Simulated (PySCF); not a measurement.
```xyz
24

C    -2.7827   -0.1621    0.6430
C    -1.4804   -0.3343    0.4548
N    -0.6756    0.3865   -0.4036
Si   -1.2509    1.7811   -1.2518
C     0.6571   -0.1654   -0.6270
C     0.5693   -1.4544   -1.4438
C     1.3995   -0.2956    0.6877
C     1.8197   -1.4414    1.1989
C     1.6208    1.0139    1.3833
H    -3.3566    0.5649    0.0968
H    -3.3129   -0.7592    1.3622
H    -0.9518   -1.0900    1.0234
H    -1.8282    2.7101   -0.2784
H    -2.2366    1.4324   -2.2816
H    -0.0665    2.3651   -1.8815
H     1.2039    0.5711   -1.2276
H     0.0647   -1.2436   -2.3843
H    -0.0014   -2.2136   -0.9150
H     1.5643   -1.8364   -1.6572
H     2.3460   -1.4706    2.1388
H     1.6694   -2.3912    0.7176
H     0.6667    1.5066    1.5653
H     2.2185    1.6754    0.7566
H     2.1321    0.8708    2.3312
```

Geometry: GFN2-xTB.

These are results of PySCF 2.14.0, PBE0/pcSseg-1, SCF density, gas phase, non-relativistic, not measurements.

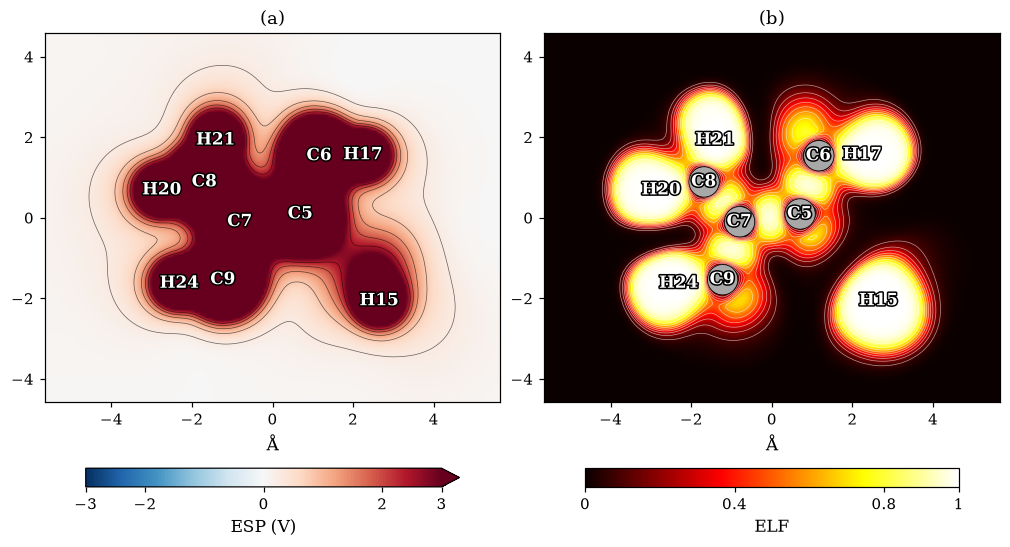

C₇H₁₅NSi (SMILES C=CN([SiH3])[C@H](C)C(=C)C). (a) electrostatic potential; (b) ELF on the plane of atoms C7, C9 and H24. Grey discs cover the atomic cores in the ELF map.

Q: Interpret the plot.

A: Atoms in the plane: C and H. C–C (1.32 Å): the ELF peaks at about 0.95 between the atoms; a short, multiple covalent bond. C–H (1.09 Å): the ELF climbs to about 1 towards the hydrogen, as it does in any bond to H; an ordinary covalent bond to hydrogen. C–C (1.50 Å): the ELF peaks at about 0.95 between the atoms (a covalent bond). The potential has no marked negative region in this plane.

Run time: the PBE0/pcSseg-1 NMR shielding run behind this (24 atoms in its input) took 97 s on one thread of Arm Neoverse V1, with a peak memory of 1.1 GiB. The host was shared, so the time is rough.
